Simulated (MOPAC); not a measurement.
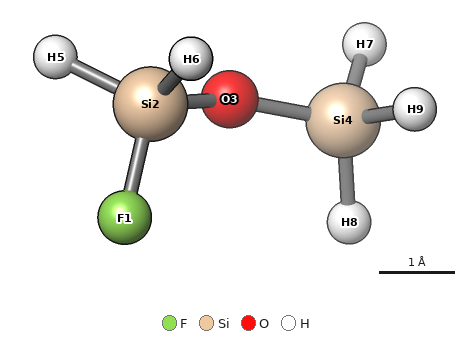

**Figure 1.** The structure as given in the input (ball-and-stick view, seen at a tilt; atoms are numbered from 1 in the order of the input).

**Geometry relaxation, with input and output: Si₂H₅OF (part 1 of 3)**

The run: geometry relaxation of Si₂H₅OF, SMILES F[SiH2]O[SiH3]. Method and program: PM7-HH, closed shell, dispersion built in (MOPAC 23.2.5).

The atoms were displaced at random from an optimised geometry.

**What the program printed**
```
MOPAC v23.2.5
PM7-HH CALCULATION RESULTS

 *  PM7        - The PM7 Hamiltonian to be used
 *  PRECISE    - TIGHTER CRITERIA TO BE USED
 *  EF         - USE EF ROUTINE FOR MINIMUM SEARCH
 *  THREADS=1  - MULTI-THREADING NOT USED
 *  CYCLES=    - DO A MAXIMUM OF 300 STEPS
 *  GNORM      - EXIT WHEN GRADIENT NORM DROPS BELOW 0.050
 *  AUX        - OUTPUT AUXILIARY INFORMATION
 *  DISP       - PRINT DISPERSION AND HYDROGEN BOND ENERGIES
 *  BONDS      - FINAL BOND-ORDER MATRIX TO BE PRINTED
DISP EF BONDS CYCLES=300 PRECISE GNORM=0.05 PM7-HH AUX(PRECISION=6) T=10M THREADS=1

   ATOM   CHEMICAL          X               Y               Z
  NUMBER   SYMBOL      (ANGSTROMS)     (ANGSTROMS)     (ANGSTROMS)

     1       F         -1.69316000  *   1.20782600  *  -1.27250400  *
     2      Si         -0.17533400  *   1.31927300  *  -0.79692200  *
     3       O          0.35481700  *  -0.12352300  *  -0.30978900  *
     4      Si          0.28634000  *  -1.34857100  *   0.78266500  *
     5       H          0.60600300  *   1.74756900  *  -1.98859700  *
     6       H         -0.12889800  *   2.30683600  *   0.29211900  *
     7       H          1.63765800  *  -1.97877800  *   0.82352100  *
     8       H         -0.73648500  *  -2.32399000  *   0.36883600  *
     9       H         -0.05249900  *  -0.79305100  *   2.11340900  *

          CARTESIAN COORDINATES

    NO.       ATOM           X           Y           Z

     1         F         -1.6932      1.2078     -1.2725
     2        Si         -0.1753      1.3193     -0.7969
     3         O          0.3548     -0.1235     -0.3098
     4        Si          0.2863     -1.3486      0.7827
     5         H          0.6060      1.7476     -1.9886
     6         H         -0.1289      2.3068      0.2921
     7         H          1.6377     -1.9788      0.8235
     8         H         -0.7365     -2.3240      0.3688
     9         H         -0.0525     -0.7931      2.1134

           Empirical Formula: H5 O F Si2  =     9 atoms

      MOLECULAR POINT GROUP   :   C1

      RHF CALCULATION, NO. OF DOUBLY OCCUPIED LEVELS = 13

          Geometry optimization using EF

          DIAGONAL MATRIX USED AS START HESSIAN
```

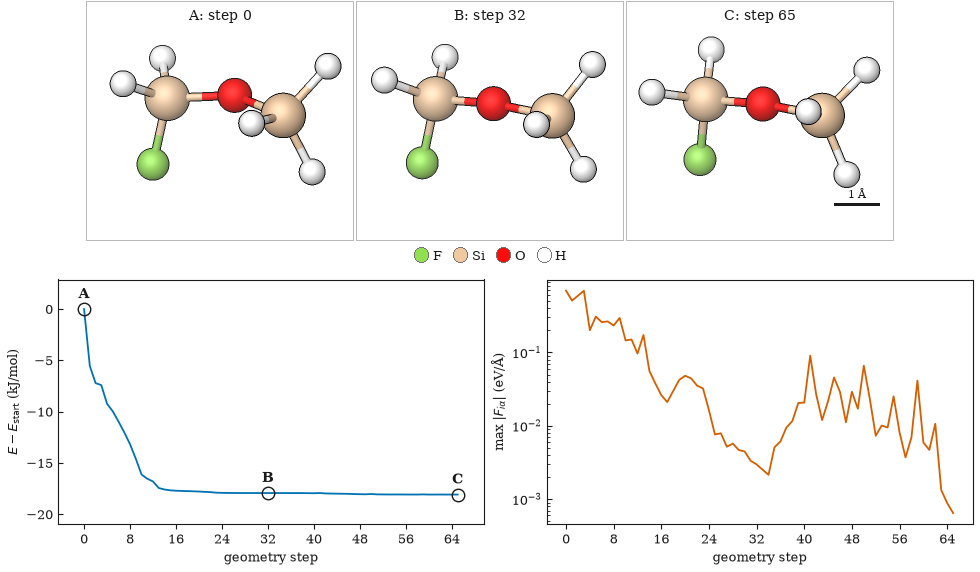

**Figure 2.** Frames of the relaxation (ball-and-stick view, seen at a tilt) above the curves, on which the letters mark them (steps are counted from 0).

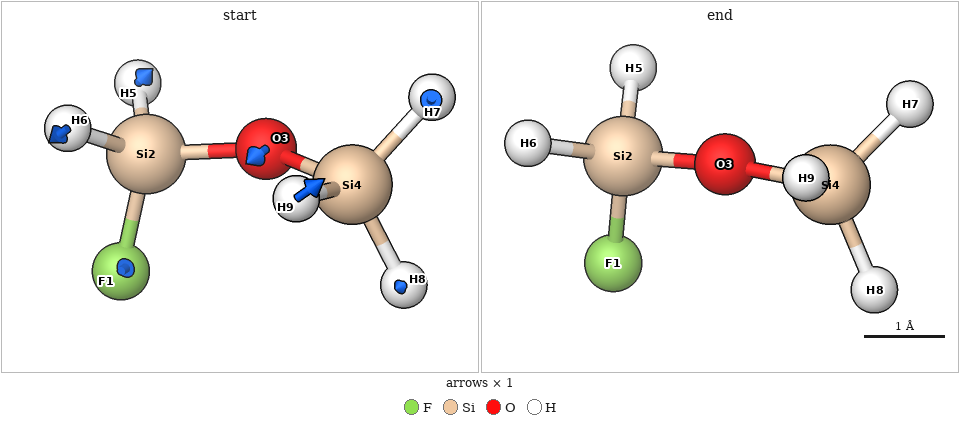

**Figure 3.** Before (left) and after (right) the relaxation, at one scale (ball-and-stick view, seen at a tilt). The blue arrows give the displacements, at true length. After 65 geometry steps the energy has fallen by 18.1 kJ/mol. Largest force component: 0.7 eV/Å at the start, 0.00065 eV/Å at the end. H9 moves most after the best rigid fit: 0.48 Å. Largest moves by element: H 0.48 Å, O 0.46 Å, F 0.35 Å, Si 0.05 Å. Among the contacts that change: O3–Si4 1.643 → 1.596 Å, Si2–O3 1.612 → 1.571 Å, Si2–H5 1.488 → 1.465 Å, Si4–H9 1.481 → 1.460 Å. Among the angles that change: Si2–O3–Si4 148.7° → 174.1°, O3–Si4–H7 107.2° → 109.6°, F1–Si2–H5 106.3° → 108.7°. (Atoms are counted from 1 in the order of the input.)

```
 CYCLE:     1 TIME:   0.008 TIME LEFT: 10.00M  GRAD.:    43.092 HEAT: -197.9240
 CYCLE:     2 TIME:   0.012 TIME LEFT: 10.00M  GRAD.:    28.030 HEAT: -199.2462
 CYCLE:     3 TIME:   0.012 TIME LEFT: 10.00M  GRAD.:    24.660 HEAT: -199.6461
 CYCLE:     4 TIME:   0.004 TIME LEFT: 10.00M  GRAD.:    29.606 HEAT: -199.6929
 CYCLE:     5 TIME:   0.008 TIME LEFT: 10.00M  GRAD.:    12.306 HEAT: -200.1281
 CYCLE:     6 TIME:   0.004 TIME LEFT: 10.00M  GRAD.:    12.149 HEAT: -200.3042
 CYCLE:     7 TIME:   0.004 TIME LEFT: 10.00M  GRAD.:    13.928 HEAT: -200.5431
 CYCLE:     8 TIME:   0.008 TIME LEFT: 10.00M  GRAD.:    13.454 HEAT: -200.7945
 CYCLE:     9 TIME:   0.004 TIME LEFT: 10.00M  GRAD.:    12.151 HEAT: -201.0696
 CYCLE:    10 TIME:   0.004 TIME LEFT: 10.00M  GRAD.:    12.302 HEAT: -201.4073
 CYCLE:    11 TIME:   0.008 TIME LEFT: 10.00M  GRAD.:     6.954 HEAT: -201.7750
 CYCLE:    12 TIME:   0.004 TIME LEFT: 10.00M  GRAD.:     7.541 HEAT: -201.8734
 CYCLE:    13 TIME:   0.004 TIME LEFT: 10.00M  GRAD.:     6.167 HEAT: -201.9373
 CYCLE:    14 TIME:   0.008 TIME LEFT: 10.00M  GRAD.:     7.234 HEAT: -202.0901
 CYCLE:    15 TIME:   0.004 TIME LEFT: 10.00M  GRAD.:     3.551 HEAT: -202.1242
 CYCLE:    16 TIME:   0.004 TIME LEFT: 10.00M  GRAD.:     2.010 HEAT: -202.1434
 CYCLE:    17 TIME:   0.008 TIME LEFT: 10.00M  GRAD.:     1.539 HEAT: -202.1527
 CYCLE:    18 TIME:   0.004 TIME LEFT: 10.00M  GRAD.:     1.228 HEAT: -202.1575
 CYCLE:    19 TIME:   0.004 TIME LEFT: 10.00M  GRAD.:     1.234 HEAT: -202.1615
 CYCLE:    20 TIME:   0.008 TIME LEFT: 10.00M  GRAD.:     1.442 HEAT: -202.1662
 CYCLE:    21 TIME:   0.004 TIME LEFT: 10.00M  GRAD.:     1.664 HEAT: -202.1715
 CYCLE:    22 TIME:   0.004 TIME LEFT: 10.00M  GRAD.:     1.956 HEAT: -202.1794
 CYCLE:    23 TIME:   0.008 TIME LEFT: 10.00M  GRAD.:     1.789 HEAT: -202.1854
 CYCLE:    24 TIME:   0.004 TIME LEFT: 10.00M  GRAD.:     1.823 HEAT: -202.1981
 CYCLE:    25 TIME:   0.008 TIME LEFT: 10.00M  GRAD.:     0.993 HEAT: -202.2025
 CYCLE:    26 TIME:   0.004 TIME LEFT: 10.00M  GRAD.:     0.517 HEAT: -202.2049
 CYCLE:    27 TIME:   0.004 TIME LEFT: 10.00M  GRAD.:     0.441 HEAT: -202.2055
 CYCLE:    28 TIME:   0.008 TIME LEFT: 10.00M  GRAD.:     0.322 HEAT: -202.2061
 CYCLE:    29 TIME:   0.004 TIME LEFT: 10.00M  GRAD.:     0.264 HEAT: -202.2064
 CYCLE:    30 TIME:   0.004 TIME LEFT: 10.00M  GRAD.:     0.184 HEAT: -202.2066
 CYCLE:    31 TIME:   0.004 TIME LEFT: 10.00M  GRAD.:     0.166 HEAT: -202.2066
 CYCLE:    32 TIME:   0.008 TIME LEFT: 10.00M  GRAD.:     0.187 HEAT: -202.2067
 CYCLE:    33 TIME:   0.004 TIME LEFT: 10.00M  GRAD.:     0.146 HEAT: -202.2068
 CYCLE:    34 TIME:   0.008 TIME LEFT: 10.00M  GRAD.:     0.117 HEAT: -202.2068
 CYCLE:    35 TIME:   0.004 TIME LEFT: 10.00M  GRAD.:     0.126 HEAT: -202.2069
 CYCLE:    36 TIME:   0.004 TIME LEFT: 10.00M  GRAD.:     0.247 HEAT: -202.2071
 CYCLE:    37 TIME:   0.004 TIME LEFT: 10.00M  GRAD.:     0.296 HEAT: -202.2072
 CYCLE:    38 TIME:   0.008 TIME LEFT: 10.00M  GRAD.:     0.434 HEAT: -202.2076
 CYCLE:    39 TIME:   0.004 TIME LEFT: 10.00M  GRAD.:     0.561 HEAT: -202.2081
 CYCLE:    40 TIME:   0.008 TIME LEFT: 10.00M  GRAD.:     0.996 HEAT: -202.2096
 CYCLE:    41 TIME:   0.004 TIME LEFT: 10.00M  GRAD.:     0.990 HEAT: -202.2113
 CYCLE:    42 TIME:   0.012 TIME LEFT: 10.00M  GRAD.:     4.020 HEAT: -202.2064
 CYCLE:    43 TIME:   0.008 TIME LEFT: 10.00M  GRAD.:     1.443 HEAT: -202.2160
 CYCLE:    44 TIME:   0.004 TIME LEFT: 10.00M  GRAD.:     0.706 HEAT: -202.2190
 CYCLE:    45 TIME:   0.004 TIME LEFT: 10.00M  GRAD.:     0.938 HEAT: -202.2209
 CYCLE:    46 TIME:   0.008 TIME LEFT: 10.00M  GRAD.:     1.938 HEAT: -202.2229
 CYCLE:    47 TIME:   0.004 TIME LEFT: 10.00M  GRAD.:     1.125 HEAT: -202.2254
 CYCLE:    48 TIME:   0.008 TIME LEFT: 10.00M  GRAD.:     0.595 HEAT: -202.2304
 CYCLE:    49 TIME:   0.004 TIME LEFT: 10.00M  GRAD.:     1.222 HEAT: -202.2336
 CYCLE:    50 TIME:   0.008 TIME LEFT: 10.00M  GRAD.:     0.843 HEAT: -202.2356
 CYCLE:    51 TIME:   0.004 TIME LEFT: 10.00M  GRAD.:     3.618 HEAT: -202.2292
 CYCLE:    52 TIME:   0.008 TIME LEFT:  9.99M  GRAD.:     0.953 HEAT: -202.2378
 CYCLE:    53 TIME:   0.004 TIME LEFT:  9.99M  GRAD.:     0.359 HEAT: -202.2392
 CYCLE:    54 TIME:   0.008 TIME LEFT:  9.99M  GRAD.:     0.567 HEAT: -202.2399
 CYCLE:    55 TIME:   0.004 TIME LEFT:  9.99M  GRAD.:     0.567 HEAT: -202.2405
 CYCLE:    56 TIME:   0.012 TIME LEFT:  9.99M  GRAD.:     1.201 HEAT: -202.2401
 CYCLE:    57 TIME:   0.004 TIME LEFT:  9.99M  GRAD.:     0.360 HEAT: -202.2412
 CYCLE:    58 TIME:   0.008 TIME LEFT:  9.99M  GRAD.:     0.252 HEAT: -202.2414
 CYCLE:    59 TIME:   0.004 TIME LEFT:  9.99M  GRAD.:     0.323 HEAT: -202.2415
 CYCLE:    60 TIME:   0.008 TIME LEFT:  9.99M  GRAD.:     1.936 HEAT: -202.2385
 CYCLE:    61 TIME:   0.004 TIME LEFT:  9.99M  GRAD.:     0.274 HEAT: -202.2418
 CYCLE:    62 TIME:   0.004 TIME LEFT:  9.99M  GRAD.:     0.230 HEAT: -202.2419
 CYCLE:    63 TIME:   0.008 TIME LEFT:  9.99M  GRAD.:     0.579 HEAT: -202.2413
 CYCLE:    64 TIME:   0.004 TIME LEFT:  9.99M  GRAD.:     0.071 HEAT: -202.2420
 CYCLE:    65 TIME:   0.008 TIME LEFT:  9.99M  GRAD.:     0.054 HEAT: -202.2420
 CYCLE:    66 TIME:   0.004 TIME LEFT:  9.99M  GRAD.:     0.030 HEAT: -202.2420

     GRADIENT =  0.03021 IS LESS THAN CUTOFF =  0.05000

 -------------------------------------------------------------------------------
 DISP EF BONDS CYCLES=300 PRECISE GNORM=0.05 PM7-HH AUX(PRECISION=6) T=10M THREADS=1

     GEOMETRY OPTIMISED USING EIGENVECTOR FOLLOWING (EF).
     SCF FIELD WAS ACHIEVED

                              PM7-HH CALCULATION

          FINAL HEAT OF FORMATION =       -202.24202 KCAL/MOL =    -846.18060 KJ/MOL

          TOTAL ENERGY            =     -23886.96024 KCAL/MOL = ELECTRONIC ENERGY + CORE-CORE REPULSION
          ENERGY OF ATOMS         =      23684.40307 KCAL/MOL
                              SUM =       -202.55718 KCAL/MOL
          DISPERSION ENERGY       =         -0.15219 KCAL/MOL
          H - H CORRECTION ENERGY =          0.46735 KCAL/MOL
                              SUM =       -202.24202 KCAL/MOL = FINAL HEAT OF FORMATION

          TOTAL ENERGY            =      -1035.83663 EV
          ELECTRONIC ENERGY       =      -2545.74798 EV
          CORE-CORE REPULSION     =       1509.91135 EV
          COSMO AREA              =        133.92 SQUARE ANGSTROMS
          COSMO VOLUME            =        126.54 CUBIC ANGSTROMS

          GRADIENT NORM           =          0.03021          =       0.01007 PER ATOM
          IONIZATION POTENTIAL    =         11.574997 EV
          HOMO LUMO ENERGIES (EV) =        -11.575  0.289
          NO. OF FILLED LEVELS    =         13
          MOLECULAR WEIGHT        =         96.2083         POINT GROUP:  Cs

          MOLECULAR DIMENSIONS (Angstroms)

            Atom       Atom       Distance
            H     7    H     6     4.86435
            H     9    H     5     4.16754
            H     9    F     1     2.15481

          SCF CALCULATIONS        =         71

          WALL-CLOCK TIME         =      0.398 SECONDS
          COMPUTATION TIME        =      0.394 SECONDS

   ATOM   CHEMICAL          X               Y               Z
  NUMBER   SYMBOL      (ANGSTROMS)     (ANGSTROMS)     (ANGSTROMS)

     1       F         -1.60847661  *   1.16154902  *  -1.44761773  *
     2      Si         -0.18757700  *   1.33784497  *  -0.79128097  *
     3       O          0.13713555  *   0.02063111  *   0.00113545  *
     4      Si          0.31966378  *  -1.37340150  *   0.75572457  *
     5       H          0.79685689  *   1.55240706  *  -1.85435148  *
     6       H         -0.22960219  *   2.48573036  *   0.11750039  *
     7       H          1.50083045  *  -2.05881966  *   0.23807888  *
     8       H         -0.84954311  *  -2.22554305  *   0.55608415  *
     9       H          0.49558545  *  -1.13557669  *   2.18589349  *

                             CARTESIAN COORDINATES

   1    F       -1.608476615     1.161549021    -1.447617734
   2   Si       -0.187576996     1.337844966    -0.791280970
   3    O        0.137135553     0.020631107     0.001135449
   4   Si        0.319663785    -1.373401499     0.755724567
   5    H        0.796856890     1.552407057    -1.854351476
   6    H       -0.229602188     2.485730358     0.117500392
   7    H        1.500830455    -2.058819661     0.238078880
   8    H       -0.849543113    -2.225543047     0.556084149
   9    H        0.495585451    -1.135576690     2.185893487

           Empirical Formula: H5 O F Si2  =     9 atoms

      MOLECULAR POINT GROUP   :   Cs

                  EIGENVALUES
 -40.07752 -30.37652 -18.94820 -17.58101 -16.32831 -16.14253 -15.86554 -15.02305
 -14.58440 -14.01342 -12.77113 -11.96653 -11.57500   0.28859   1.19338   2.43912
   2.44035   2.68787   2.74957   6.44186   8.03955  21.94523  21.98352  22.77421
  22.91157  23.24011  23.26921  24.02598  24.32876  24.66719  25.44911

              NET ATOMIC CHARGES AND DIPOLE CONTRIBUTIONS

  ATOM NO.   TYPE          CHARGE      No. of ELECS.   s-Pop       p-Pop       d-Pop
    1          F          -0.346184        7.3462     1.92176     5.42443
    2         Si           0.481410        3.5186     0.87992     2.35445     0.28422
    3          O          -0.707769        6.7078     1.58465     5.12312
    4         Si           0.247249        3.7528     0.90788     2.63753     0.20734
    5          H           0.091771        0.9082     0.90823
    6          H           0.091776        0.9082     0.90822
    7          H           0.046027        0.9540     0.95397
    8          H           0.049686        0.9503     0.95031
    9          H           0.046033        0.9540     0.95397
 DIPOLE           X         Y         Z       TOTAL
 POINT-CHG.     2.643     0.004     1.374     2.979
 HYBRID        -1.053    -0.170    -0.468     1.165
 SUM            1.590    -0.167     0.906     1.838

          ATOMIC ORBITAL ELECTRON POPULATIONS

     Atom    s        px        py        pz      x^2-y^2     xz        z^2       yz        xy
    1  F   1.92176   1.61916   1.92523   1.88004
    2 Si   0.87992   0.70547   0.72508   0.92390   0.06704   0.06354   0.03594   0.06766   0.05004
    3  O   1.58465   1.82713   1.53833   1.75766
    4 Si   0.90788   1.05841   0.64241   0.93671   0.03435   0.01244   0.05568   0.04297   0.06189
    5  H   0.90823
    6  H   0.90822
    7  H   0.95397
    8  H   0.95031
    9  H   0.95397

          BONDING CONTRIBUTION OF EACH M.O.

  0.3660  1.3352  1.7965  1.8492  1.0552  0.6793  1.4200  0.6166  0.7960  1.3020
  1.7866  1.4978  1.4316 -1.1958 -1.5957 -1.5201 -1.9256 -1.9107 -1.9904 -1.8894
 -1.8479 -0.0766 -0.0780 -0.2784 -0.2595 -0.1622 -0.1163 -0.1682 -0.2835 -0.2598
 -0.3741

            (VALENCIES)   BOND ORDERS

     1  F     (1.039)     2 Si 0.981     3  O 0.034     5  H 0.010     6  H 0.010

     2 Si     (3.963)     3  O 1.005     1  F 0.981     5  H 0.962     6  H 0.962     4 Si 0.047

     3  O     (2.039)     2 Si 1.005     4 Si 0.923     1  F 0.034     5  H 0.016     6  H 0.016     7  H 0.015
                          9  H 0.015     8  H 0.015

     4 Si     (3.915)     8  H 0.979     7  H 0.979     9  H 0.979     3  O 0.923     2 Si 0.047

     5  H     (0.992)     2 Si 0.962     3  O 0.016     1  F 0.010

     6  H     (0.992)     2 Si 0.962     3  O 0.016     1  F 0.010

     7  H     (0.998)     4 Si 0.979     3  O 0.015

     8  H     (0.998)     4 Si 0.979     3  O 0.015

     9  H     (0.998)     4 Si 0.979     3  O 0.015

 *                    *
 * JOB ENDED NORMALLY *
 *                    *

 TOTAL JOB TIME:             0.40 SECONDS

 == MOPAC DONE ==
```

**Trajectory as extended XYZ (Å, eV, eV/Å), 51 of the 66 frames kept, from step=0 to step=65**
```
9
Properties=species:S:1:pos:R:3:forces:R:3 step=0 energy=-8.58280
F    -1.6932    1.2078   -1.2725    0.5786  -0.0855   0.2734
Si   -0.1753    1.3193   -0.7969    0.0511  -0.6952  -0.3766
O     0.3548   -0.1235   -0.3098   -0.6450   0.3352   0.5385
Si    0.2863   -1.3486    0.7827    0.3716   0.5712  -0.5183
H     0.6060    1.7476   -1.9886   -0.1392  -0.1611   0.4252
H    -0.1289    2.3068    0.2921    0.0407  -0.0721  -0.1216
H     1.6377   -1.9788    0.8235   -0.5811   0.2341  -0.0231
H    -0.7365   -2.3240    0.3688    0.2208   0.1465   0.1017
H    -0.0525   -0.7931    2.1134    0.1026  -0.2730  -0.2992
9
Properties=species:S:1:pos:R:3:forces:R:3 step=1 energy=-8.64013
F    -1.6819    1.2068   -1.2613    0.0295  -0.1881   0.0219
Si   -0.1746    1.2982   -0.8099    0.1401   0.1368   0.4003
O     0.3415   -0.1138   -0.2774   -0.4155   0.5084  -0.1334
Si    0.2883   -1.3330    0.7602    0.2138  -0.1973   0.3160
H     0.6039    1.7428   -1.9648    0.1080  -0.1061   0.0118
H    -0.1286    2.3044    0.2875    0.0580  -0.2368  -0.3355
H     1.6260   -1.9722    0.8244   -0.4307   0.1937  -0.0823
H    -0.7333   -2.3196    0.3732    0.2047   0.1381   0.0288
H    -0.0521   -0.8020    2.0987    0.0921  -0.2487  -0.2276
9
Properties=species:S:1:pos:R:3:forces:R:3 step=3 energy=-8.65950
F    -1.6740    1.1926   -1.2581    0.0119  -0.1148  -0.0126
Si   -0.1675    1.3113   -0.8072   -0.0851  -0.6909  -0.2046
O     0.3161   -0.1048   -0.2591   -0.2533   0.5777  -0.2417
Si    0.2939   -1.3364    0.7564   -0.1840   0.0867   0.1358
H     0.6088    1.7273   -1.9638    0.1968  -0.0566  -0.1244
H    -0.1227    2.2899    0.2406    0.1003   0.4890   0.4304
H     1.6009   -1.9580    0.8036    0.1850  -0.0832  -0.0678
H    -0.7238   -2.3068    0.3778   -0.0021  -0.0934  -0.0762
H    -0.0475   -0.8244    2.0793    0.0305  -0.1145   0.1612
```
